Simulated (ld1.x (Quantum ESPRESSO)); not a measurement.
**A PAW potential for carbon, from input to tests**

Do these settings give a usable potential? It is generated, then checked for transferability, scattering, ghosts and hardness.

Program: ld1.x (Quantum ESPRESSO) 7.5. Reference atom: LDA (PW92), scalar-relativistic, spherical and spin-unpolarised. All values are calculated.

## 1. The atom and the settings

The settings as typed:

- element: carbon (C, Z = 6)
- type: PAW
- frozen core: [He]
- valence charge: 4
- reference configuration: 2s2 2p2
- partial waves: 2s (bound): rcut 1.05, rcutus 1.20 bohr; 2s channel at 2.65 Ry: rcut 1.05, rcutus 1.20 bohr; 2p (bound): rcut 1.90, rcutus 2.25 bohr; 2p channel at 2.15 Ry: rcut 1.90, rcutus 2.25 bohr; 3d channel at -0.1 Ry: rcut 1.50, rcutus 2.10 bohr; 3d channel at 1.35 Ry: rcut 1.50, rcutus 2.10 bohr
- local potential: all-electron potential smoothed inside 1.10 bohr (lloc = -2)
- core correction: not asked for
- augmentation charge: BG, radius 1.15 bohr

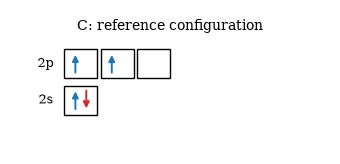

The outer shells as boxes. The arrows follow Hund's rule for the drawing; the calculation itself is spin-unpolarised.

## 2. Generation

Input file C.in:

```
 &input
   title='C', zed=6., rel=1, dft='PW', iswitch=3,
   config='[He] 2s2 2p2 3d-2',
   nld=3, rlderiv=2.45, eminld=-3.0, emaxld=5.0, deld=0.02
 /
 &inputp
   pseudotype=3, lpaw=.true., tm=.true., lloc=-2, rcloc=1.10,
   nlcc=.false.,
   which_augfun='BG', rmatch_augfun=1.15,
   file_pseudopw='C.UPF', file_wfcaegen='ae.wfc', file_wfcncgen='nc.wfc', file_beta='beta', file_chi='chi', file_wfcusgen='us.wfc'
 /
6
2S  1  0   2.00   0.00  1.05  1.20  0.0
2S  1  0   0.00   2.65  1.05  1.20  0.0
2P  2  1   2.00   0.00  1.90  2.25  0.0
2P  2  1   0.00   2.15  1.90  2.25  0.0
3D  3  2  -2.00  -0.10  1.50  2.10  0.0
3D  3  2  -2.00   1.35  1.50  2.10  0.0
 &test
   configts(1)='2s2 2p2'
 /
```

Command:

```console
$ ld1.x < C.in > C.out
```

What the program wrote to C.out (without the banner and most projector matrices):

```text
     Program LD1 v.7.5
     --------------------------- All-electron run ----------------------------

     C
     scalar relativistic calculation

     atomic number is  6.00
     dft =PW   lsd =0 sic =0 latt =0  beta=0.20 tr2=1.0E-14
     Exchange-correlation= PW
                           (   1   4   0   0   0   0   0)
     mesh =1073 r(mesh) = 100.30751 a.u. xmin = -7.00 dx = 0.01250
     1 Ry =  13.60569312 eV, c = 137.03599908

     n l     nl                  e(Ry)          e(Ha)          e(eV)
     1 0     1S 1( 2.00)       -19.9039        -9.9519      -270.8063
     2 0     2S 1( 2.00)        -1.0025        -0.5012       -13.6393
     2 1     2P 1( 2.00)        -0.3981        -0.1990        -5.4159

     final scf error:  4.4E-15 reached in  19 iterations

     Etot =     -74.881076 Ry,     -37.440538 Ha,   -1018.808934 eV

     Ekin =      74.470655 Ry,      37.235328 Ha,    1013.224880 eV
     Encl =    -175.161028 Ry,     -87.580514 Ha,   -2383.187201 eV
     Eh   =      35.268433 Ry,      17.634216 Ha,     479.851471 eV
     Exc  =      -9.459135 Ry,      -4.729567 Ha,    -128.698085 eV

     normalization and overlap integrals

     s(1S/1S) =  1.000000  <r> =   0.2727  <r2> =    0.1008  r(max) =   0.1752
     s(2S/2S) =  1.000000  <r> =   1.5827  <r2> =    3.0389  r(max) =   1.2162
     s(2P/2P) =  1.000000  <r> =   1.7940  <r2> =    4.2258  r(max) =   1.1862

     ------------------------ End of All-electron run ------------------------

     --------------------- Generating PAW atomic setup --------------------

      Generating local potential from pseudized AE potential:
      Matching radius rcloc =   1.1000
      Enforcing V''(0)=0 (lloc=-2)

      Local pseudo, rcloc= 1.087 Estimated cut-off energy=    25.14 Ry

      Computing core charge for PAW:

       r > 0.52 : true rho core
       r < 0.52 : rho core = a sin(br)/r    a=   4.45  b=   5.01

      Integrated core pseudo-charge :   0.65
      Wfc-us  2S rcutus= 1.201  Estimated cut-off energy=    30.70 Ry
      Wfc-us  2S rcutus= 1.201  Estimated cut-off energy=    39.09 Ry
      Wfc-us  2P rcutus= 2.244  Estimated cut-off energy=    15.67 Ry
      Wfc-us  2P rcutus= 2.244  Estimated cut-off energy=    13.61 Ry
      Wfc-us  3D rcutus= 2.082  Estimated cut-off energy=    23.38 Ry
      Wfc-us  3D rcutus= 2.082  Estimated cut-off energy=    24.89 Ry

     Required augmentation: BG   radius:    1.150000
     Message from routine us2paw:
     WARNING: using Bloechl style augmentation functions is not a good idea, as analytical overlap are not implemented in pwscf: use BESSEL or GAUSS instead.
     Message from routine us2paw:
     WARNING: using Bloechl style augmentation functions is not a good idea, as analytical overlap are not implemented in pwscf: use BESSEL or GAUSS instead.
     Message from routine us2paw:
     WARNING: using Bloechl style augmentation functions is not a good idea, as analytical overlap are not implemented in pwscf: use BESSEL or GAUSS instead.
     Message from routine us2paw:
     WARNING: using Bloechl style augmentation functions is not a good idea, as analytical overlap are not implemented in pwscf: use BESSEL or GAUSS instead.
     [... 1 repeated line left out ...]
     WARNING: using Bloechl style augmentation functions is not a good idea, as analytical overlap are not implemented in pwscf: use BESSEL or GAUSS instead.
     [... 1 repeated line left out ...]
     WARNING: using Bloechl style augmentation functions is not a good idea, as analytical overlap are not implemented in pwscf: use BESSEL or GAUSS instead.
     [... 1 repeated line left out ...]
     WARNING: using Bloechl style augmentation functions is not a good idea, as analytical overlap are not implemented in pwscf: use BESSEL or GAUSS instead.
     [... 1 repeated line left out ...]
     WARNING: using Bloechl style augmentation functions is not a good idea, as analytical overlap are not implemented in pwscf: use BESSEL or GAUSS instead.
     [... 1 repeated line left out ...]
     WARNING: using Bloechl style augmentation functions is not a good idea, as analytical overlap are not implemented in pwscf: use BESSEL or GAUSS instead.
     [... 1 repeated line left out ...]
     WARNING: using Bloechl style augmentation functions is not a good idea, as analytical overlap are not implemented in pwscf: use BESSEL or GAUSS instead.
     [... 1 repeated line left out ...]
     WARNING: using Bloechl style augmentation functions is not a good idea, as analytical overlap are not implemented in pwscf: use BESSEL or GAUSS instead.
     [... 1 repeated line left out ...]
     WARNING: using Bloechl style augmentation functions is not a good idea, as analytical overlap are not implemented in pwscf: use BESSEL or GAUSS instead.
     [... 1 repeated line left out ...]
     WARNING: using Bloechl style augmentation functions is not a good idea, as analytical overlap are not implemented in pwscf: use BESSEL or GAUSS instead.
     [... 1 repeated line left out ...]
     WARNING: using Bloechl style augmentation functions is not a good idea, as analytical overlap are not implemented in pwscf: use BESSEL or GAUSS instead.
     [... 1 repeated line left out ...]
     WARNING: using Bloechl style augmentation functions is not a good idea, as analytical overlap are not implemented in pwscf: use BESSEL or GAUSS instead.
     [... 1 repeated line left out ...]
     WARNING: using Bloechl style augmentation functions is not a good idea, as analytical overlap are not implemented in pwscf: use BESSEL or GAUSS instead.
     [... 1 repeated line left out ...]
     WARNING: using Bloechl style augmentation functions is not a good idea, as analytical overlap are not implemented in pwscf: use BESSEL or GAUSS instead.
     [... 1 repeated line left out ...]
     WARNING: using Bloechl style augmentation functions is not a good idea, as analytical overlap are not implemented in pwscf: use BESSEL or GAUSS instead.
     [... 1 repeated line left out ...]
     WARNING: using Bloechl style augmentation functions is not a good idea, as analytical overlap are not implemented in pwscf: use BESSEL or GAUSS instead.
     [... 1 repeated line left out ...]
     WARNING: using Bloechl style augmentation functions is not a good idea, as analytical overlap are not implemented in pwscf: use BESSEL or GAUSS instead.
     [... 1 repeated line left out ...]
     WARNING: using Bloechl style augmentation functions is not a good idea, as analytical overlap are not implemented in pwscf: use BESSEL or GAUSS instead.
     [... 1 repeated line left out ...]
     WARNING: using Bloechl style augmentation functions is not a good idea, as analytical overlap are not implemented in pwscf: use BESSEL or GAUSS instead.
     [... 1 repeated line left out ...]
     WARNING: using Bloechl style augmentation functions is not a good idea, as analytical overlap are not implemented in pwscf: use BESSEL or GAUSS instead.
     [... 1 repeated line left out ...]
     WARNING: using Bloechl style augmentation functions is not a good idea, as analytical overlap are not implemented in pwscf: use BESSEL or GAUSS instead.
     [... 1 repeated line left out ...]
     WARNING: using Bloechl style augmentation functions is not a good idea, as analytical overlap are not implemented in pwscf: use BESSEL or GAUSS instead.
     [... 1 repeated line left out ...]
     WARNING: using Bloechl style augmentation functions is not a good idea, as analytical overlap are not implemented in pwscf: use BESSEL or GAUSS instead.
     Gaussians generated with zeta:    23.396148

     Estimated PAW energy =  -17.076363 Ryd

     The PAW screened D coefficients
     0.84854     0.87748     0.00000     0.00000     0.00000     0.00000
     0.87748     0.91443     0.00000     0.00000     0.00000     0.00000
     0.00000     0.00000    -0.31965    -0.04966     0.00000     0.00000
     0.00000     0.00000    -0.04966     0.34188     0.00000     0.00000
     0.00000     0.00000     0.00000     0.00000    -0.00301    -0.00597
     0.00000     0.00000     0.00000     0.00000    -0.00597    -0.00500

     The PAW descreened D coefficients (US)
     0.60429     0.57555     0.00000     0.00000     0.00000     0.00000
     0.57555     0.55343     0.00000     0.00000     0.00000     0.00000
     0.00000     0.00000     1.47679     1.66057     0.00000     0.00000
     0.00000     0.00000     1.66057     1.53116     0.00000     0.00000
     0.00000     0.00000     0.00000     0.00000    -0.01728    -0.00925
     0.00000     0.00000     0.00000     0.00000    -0.00925     0.00859

     ------------------- End of pseudopotential generation -------------------

     [... the all-electron block is printed once more ...]


     Computing logarithmic derivative in   2.46455
     Computing logarithmic derivative in   2.46455
     Computing the partial wave expansion
     R is outside the sphere for l=    0 j= 0.00
     R is outside the sphere for l=    0 j= 0.00
     R is outside the sphere for l=    1 j= 0.00
     R is outside the sphere for l=    1 j= 0.00
     R is outside the sphere for l=    2 j= 0.00
     R is outside the sphere for l=    2 j= 0.00

     ---------------------- Testing the pseudopotential ----------------------

     C
     scalar relativistic calculation

     atomic number is  6.00   valence charge is  4.00
     dft = SLA  PW   NOGX NOGC   lsd =0 sic =0 latt =0  beta=0.20 tr2=1.0E-14
     mesh =1073 r(mesh) = 100.30751 xmin = -7.00 dx = 0.01250

     n l     nl             e AE (Ry)        e PS (Ry)    De AE-PS (Ry)
     1 0     2S   1( 2.00)       -1.00247       -1.00248        0.00001
     2 1     2P   1( 2.00)       -0.39806       -0.39806        0.00000

     eps = 9.1E-15  iter =  3

     Etot =     -74.881076 Ry,     -37.440538 Ha,   -1018.808934 eV
     Etotps =   -17.076381 Ry,      -8.538191 Ha,    -232.336005 eV

     Ekin =      11.533455 Ry,       5.766728 Ha,     156.920654 eV
     Encl =     -27.897233 Ry,     -13.948617 Ha,    -379.561193 eV
     Ehrt =       8.746530 Ry,       4.373265 Ha,     119.002607 eV
     Ecxc =      -9.459134 Ry,      -4.729567 Ha,    -128.698074 eV

     ---------------------- End of pseudopotential test ----------------------
```

Run time: 0.86 s. Hardware: 1 thread of Neoverse-V1, shared host. This counts the later configuration tests of the new file too.

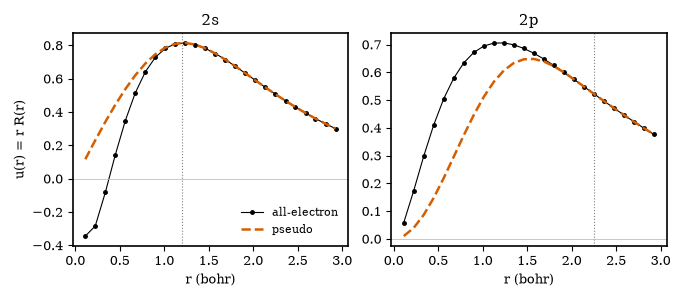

Bound waves of the atom and their pseudo partners (2s, 2p), with the matching radii dotted. The curves join 26 sampled radii.

## 3. Configuration tests

Input file C.test.in:

```
 &input
   title='C', zed=6., rel=1, dft='PW', iswitch=2,
   config='[He] 2s2 2p2 3d-2'
 /
 &test
   file_pseudo='C.UPF', nconf=10,
   configts(1)='2s2 2p2',
   configts(2)='2s2 2p1',
   configts(3)='2s2 2p0',
   configts(4)='2s1 2p0',
   configts(5)='2s0 2p4',
   configts(6)='2s1 2p3',
   configts(7)='2s1 2p2',
   configts(8)='2s2 2p2.3',
   configts(9)='2s2 2p2', lsdts(9)=1,
   configts(10)='2s2 2p1', lsdts(10)=1
 /
```

Command:

```console
$ ld1.x < C.test.in > C.test.out
```

C.test.out, the pseudopotential blocks, shortened:

```text
     ---------------------- Testing the pseudopotential ----------------------

     C
     scalar relativistic calculation

     atomic number is  6.00   valence charge is  4.00
     dft =SLA  PW   NOGX NOGC   lsd =0 sic =0 latt =0  beta=0.20 tr2=1.0E-14
     mesh =1073 r(mesh) = 100.30751 xmin = -7.00 dx = 0.01250

     n l     nl             e AE (Ry)        e PS (Ry)    De AE-PS (Ry)
     1 0     2S   1( 2.00)       -1.00247       -1.00248        0.00001
     2 1     2P   1( 2.00)       -0.39806       -0.39806        0.00000

     eps = 9.1E-15  iter =  3

     Etot =     -74.881076 Ry,     -37.440538 Ha,   -1018.808934 eV
     Etotps =   -17.076381 Ry,      -8.538191 Ha,    -232.336005 eV

     Ekin =      11.533455 Ry,       5.766728 Ha,     156.920654 eV
     Encl =     -27.897233 Ry,     -13.948617 Ha,    -379.561193 eV
     Ehrt =       8.746530 Ry,       4.373265 Ha,     119.002607 eV
     Ecxc =      -9.459134 Ry,      -4.729567 Ha,    -128.698074 eV

     ---------------------- End of pseudopotential test ----------------------

     ---------------------- Testing the pseudopotential ----------------------

     C
     [...]
     n l     nl             e AE (Ry)        e PS (Ry)    De AE-PS (Ry)
     1 0     2S   1( 2.00)       -1.88185       -1.88201        0.00016
     2 1     2P   1( 1.00)       -1.25831       -1.25801       -0.00031

     eps = 3.6E-15  iter = 11

     Etot =     -74.073714 Ry,     -37.036857 Ha,   -1007.824220 eV
     Etotps =   -16.269200 Ry,      -8.134600 Ha,    -221.353746 eV
     dEtot_ae =       0.807362 Ry
     dEtot_ps =       0.807181 Ry,   Delta E=       0.000180 Ry

     [...]
     ---------------------- End of pseudopotential test ----------------------
```

8 tests gave no usable energy difference (2s2 2p0; 2s1 2p0; 2s0 2p4; 2s1 2p3; others); the test run stopped with "negative rho".

The tests as a table, with energies relative to 2s2 2p2.

```csv
valence configuration,charge,ΔE all-electron (eV),error AE − PS (meV)
2s2 2p1,+1,10.985,+2.4
```

## 4. Does it scatter like the atom?

Taken from the files of the generation run. The phase is arctan(r·u′/u) with u = r·R, unwrapped, with energies in Ry. A pole is an energy at which the radial function vanishes at the test radius. The pseudo phase is shifted by a multiple of π to meet the all-electron one at the reference energy. Levels narrower than the energy grid can be missing from the poles. Left out: d, where the overlap operator is not positive , so their phases aren't trusted. The last column is the largest difference on the grid between −1 and +1 Ry.

```tsv
channel	radius (bohr)	reference (Ry)	poles AE	poles PS	window around the reference with phases within 0.05 rad (Ry)	largest difference near zero (rad)
s	2.46	-1.00	-0.55	-0.55	the whole range	0.000
p	2.46	-0.40	0.10	0.10, 4.89	the whole range	0.003
```

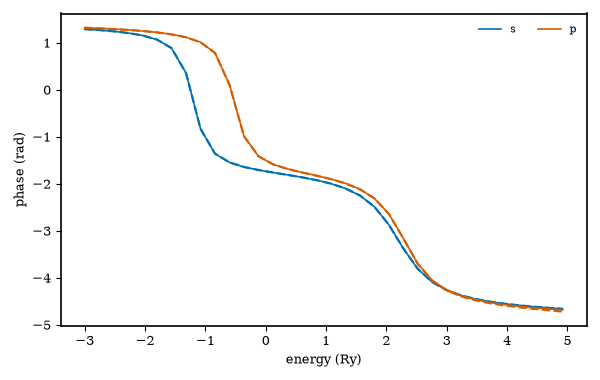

Phases by channel: all-electron solid, pseudo dashed.

## 5. Cutoff and ghost test in a Bessel basis

This step uses the generator's waves and projectors in a separate script. Basis: spherical Bessel functions vanishing at 20 bohr, q² up to the cutoff; potential fixed at the reference.

No cutoffs are read. The overlap operator is not positive in d (lowest eigenvalue -0.120), so the test is not defined there. The ghost test is not conclusive.

## 6. Summary of results

```
                                                quantity                                     value
                                                 cutoffs                            not determined
                                            bound ghosts                            not determined
                            largest test error (AE − PS)  +2.4 meV, for 2s2 2p1 (8 tests unsolved)
largest phase difference near zero energy, channels read                                 0.003 rad
         lowest eigenvalue of the overlap (Bessel basis)                                -0.120 (d)
```

What this shows: The overlap operator is not positive definite in d, so a plane-wave run would break down once the basis is large enough. By total energies transferability is very good where solved: the largest error is 2.4 meV on 11.0 eV, for 2s2 2p1. The test run broke off, so later configurations gave nothing; the verdict rests on few tests. No cutoffs are read. Ghosts could not be judged. Near zero energy the phases of the channels with partial waves that could be evaluated agree within 0.003 rad.
